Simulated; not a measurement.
## Electronic structure of H₅NSi···H₂O in real space

Input

```
crystal:
  periodic: [false, false, false]
  atoms:
    - { symbol: Si, position_ang: [0.0, 0.0, 0.0] }
    - { symbol: O, position_ang: [0.0, 0.0, 2.03] }
    - { symbol: H, position_ang: [-0.9095, -0.2814, 2.3671] }
    - { symbol: H, position_ang: [1.3768, 0.0, -0.4862] }
    - { symbol: H, position_ang: [-0.6877, 1.1914, -0.4862] }
    - { symbol: H, position_ang: [-0.6877, -1.1914, -0.4862] }
    - { symbol: "N", position_ang: [1.1065, -1.6802, 0.6685] }
    - { symbol: H, position_ang: [0.6674, -2.6449, 0.6516] }
    - { symbol: H, position_ang: [2.0989, -1.5558, 1.0196] }
    - { symbol: H, position_ang: [0.6843, -1.0392, 1.7311] }
basis:
  gaussian: { orbitals: "6-31G*" }
hamiltonian:
  xc: pbe0
relax:
  f_tol: 0.15
  max_steps: 25
  restrain:
    - { distance: [0, 6], at: 1.82, k: 30.0 }
    - { distance: [9, 1], at: 1.01, k: 30.0 }
    - { distance: [0, 1], at: 2.88, k: 30.0 }
    - { distance: [9, 6], at: 2.26, k: 30.0 }
output:
  orbitals: {}
```

Command:

```sh
dft run input.yaml --threads 1 --pin off --max-ram 2048MiB --backend cpu --events-out ev --progress --plain --runs-dir out
```

The fields are those of the run's last geometry, not of the input's.

Not at a stationary point (largest force 0.9 eV/Å).

These are results of RKS PBE0/6-31G* in the program, not measurements.

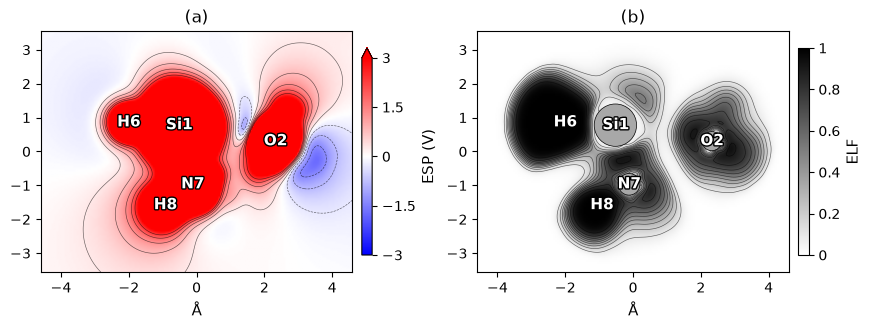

Figure 1. (a) electrostatic potential; (b) electron localisation function on the plane of atoms Si1, N7 and H8. Grey discs cover the atomic cores in the ELF map.

Describe what can be read from this map.

- The section cuts through Si, O, H and N sites.
- Si1···O2 (2.88 Å): the ELF is about 0.05 at the midpoint.
- Si–N (1.79 Å): the ELF peaks at about 0.90 between the atoms, as expected for a polar covalent bond.
- N–H (1.01 Å): the ELF climbs to about 1 towards the hydrogen, as it does in any bond to H (an ordinary covalent bond to hydrogen).
- Si–H (1.50 Å): the ELF climbs to about 1 towards the hydrogen.
- The ELF also peaks beside O2, away from the bonds: lone-pair regions.
- Outside the dense part of the complex the potential is most negative (−1.7 V) near O2.

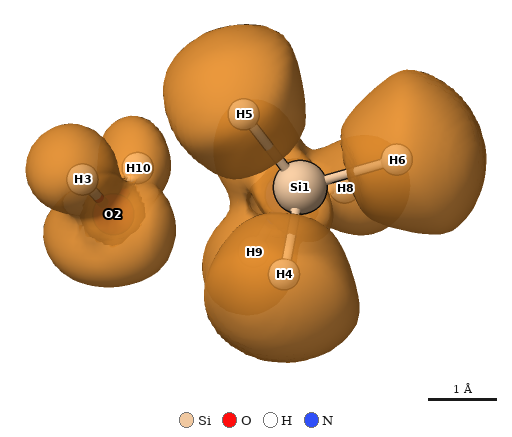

Figure 2. Isosurface of the ELF at 0.75 (orange), seen from one side. Core shells and regions of very low density are left out.

Identify the bonds, lone pairs and shells in this picture.

At this value the surface marks out three regions around hydrogen nuclei, one joined region spread over several atoms (H, N), in which their bonds and any lone pairs are merged and one joined region spread over several atoms (H, O), in which their bonds and any lone pairs are merged.

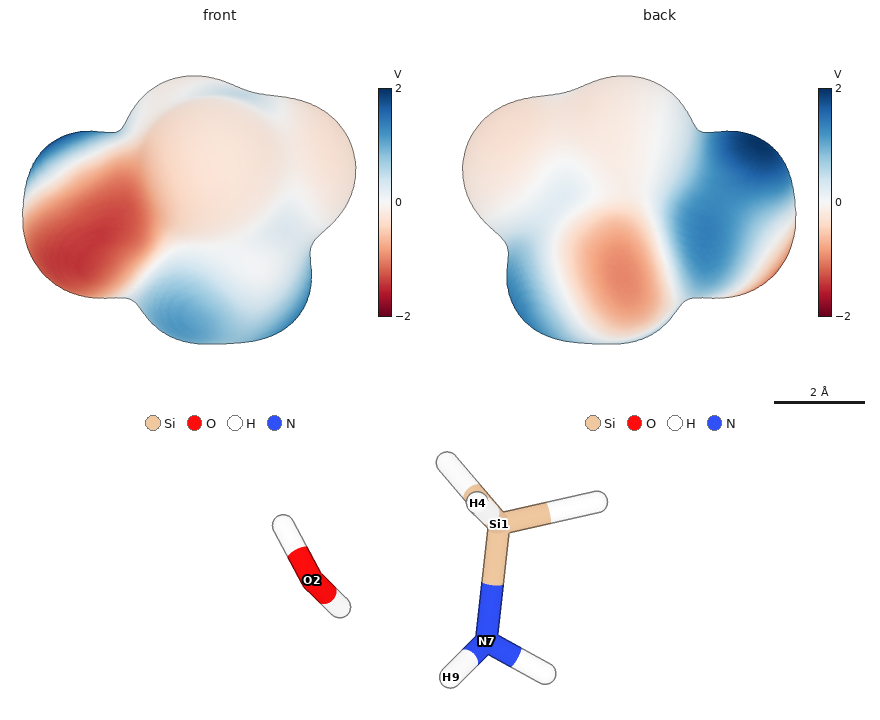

Figure 3. The molecular electrostatic potential painted on the density surface at 0.001 e/bohr³, seen from the front and from behind; the colour scale runs from red (negative) to blue (positive). The bare structure is drawn below in the same view.

Describe the electrostatic potential map.

The most negative region (about −1.4 V, or −32 kcal/mol for a unit charge) lies over O2, the most positive (about +1.9 V, or +44 kcal/mol for a unit charge) over H3. O2 is the likeliest acceptor of a hydrogen bond.

Time and hardware: the PBE0/6-31G* relaxation behind this (10 atoms in its input) took 46 s (wall time) on one thread of Arm Neoverse V2, with a peak memory of 0.13 GiB. The host was shared, so the time is rough. The program was a development build.
